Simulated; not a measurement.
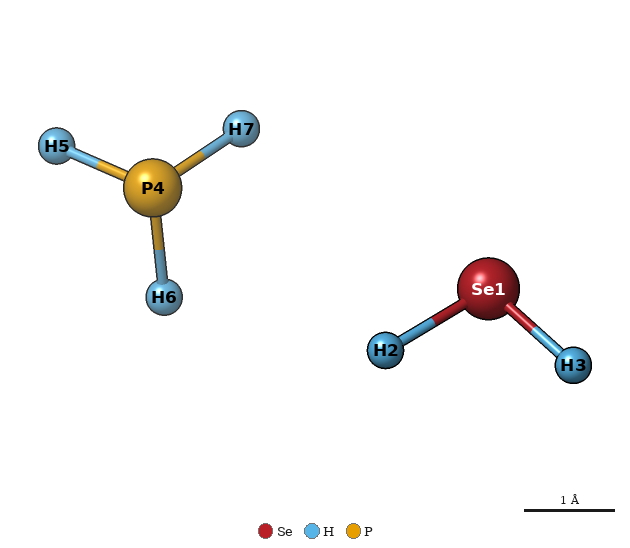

(Drawn from a calculation with the program.)

Geometry: a pair of rigid molecules at a changed separation.

Give the bond lengths.

| bond | length (Å) | order |
| --- | --- | --- |
| Se1–H2 | 1.465 | single |
| Se1–H3 | 1.469 | single |
| P4–H5 | 1.420 | single |
| P4–H6 | 1.418 | single |
| P4–H7 | 1.418 | single |

Time and hardware: the PBE-D4/def2-TZVPPD run behind this (7 atoms in its input) needed 2 s (wall time) on 2 threads (processor not recorded). The program was a development build.
